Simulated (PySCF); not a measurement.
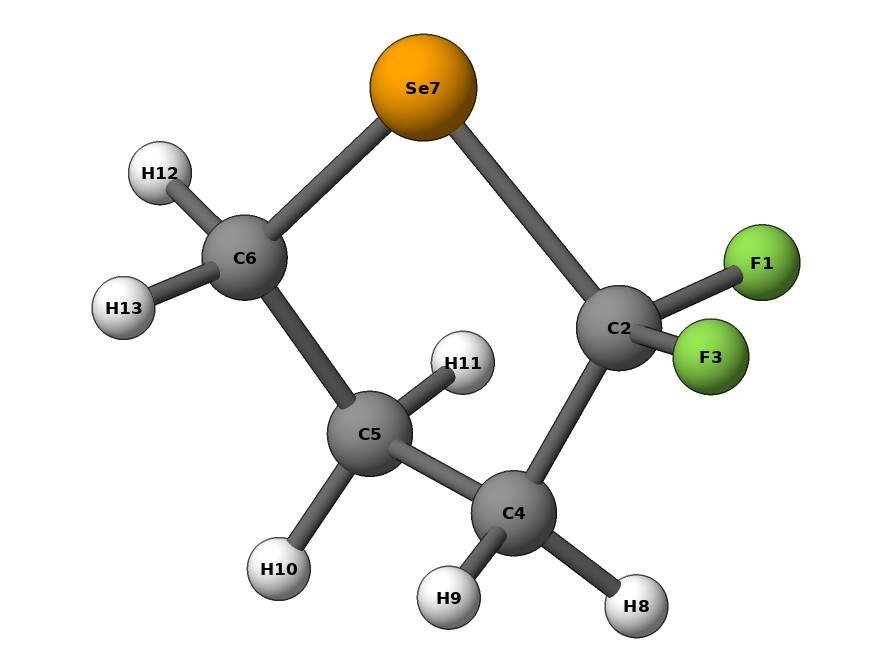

The questions are on isotropic NMR shieldings of the F atoms. Geometry: a frame of a GFN2-xTB molecular-dynamics simulation, not a minimum. Properties computed with GIAO PBE0/pcSseg-1 NMR shielding, non-relativistic, gas phase (PySCF 2.14.0).

Give the isotropic NMR shieldings of the F atoms atom by atom.

```csv
atom,σ (ppm)
F1,230.0
F3,263.6
```

The PBE0/pcSseg-1 NMR shielding run behind this (13 atoms in its input) took 53 s of wall time on one thread (processor not recorded).
